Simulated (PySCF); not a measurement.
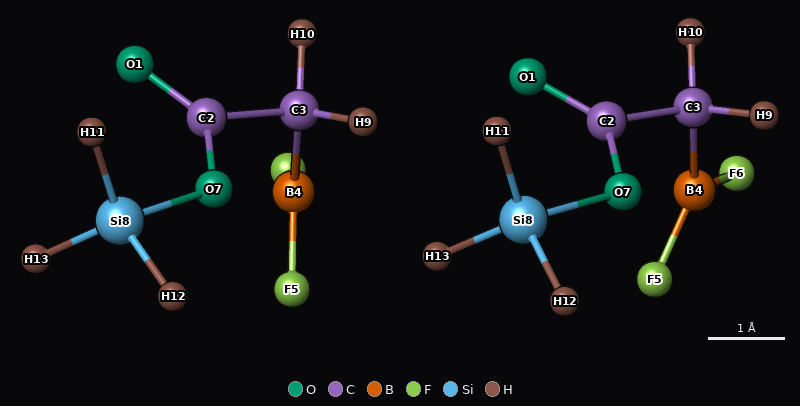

Two geometries of C$_{2}$H$_{5}$BF$_{2}$O$_{2}$Si, drawn at one scale. One is the start of a relaxation, the other its converged end. The picture is a ball-and-stick view, seen from a free direction.

Computed with PBE0-D3(BJ)/def2-SVP geometry optimisation, gas phase (PySCF). 

**Which one is relaxed?**

The right one is the relaxed one. The start comes from GFN2-xTB. Its atoms were then displaced at random by about 0.01 Å. F6 moves most after the best rigid fit: 0.65 Å. Largest moves by element: F 0.65 Å, O 0.20 Å, H 0.18 Å, C 0.12 Å, Si 0.07 Å, B 0.03 Å. Some distances before and after: O7–Si8 1.667 → 1.722 Å, C3–B4 1.612 → 1.569 Å, C3–H9 1.064 → 1.103 Å, B4–F6 1.278 → 1.317 Å. Bond angles that change, for instance: C2–O7–Si8 122.8° → 116.2°, B4–C3–H9 111.7° → 106.2°, O7–Si8–H12 97.8° → 102.6°. Among other motions, groups turn about C3–B4 by about 35°. After 23 geometry steps the energy has fallen by 0.278 eV. Cost: 3.4 min on 1 thread of Arm Neoverse V1, on a shared host.
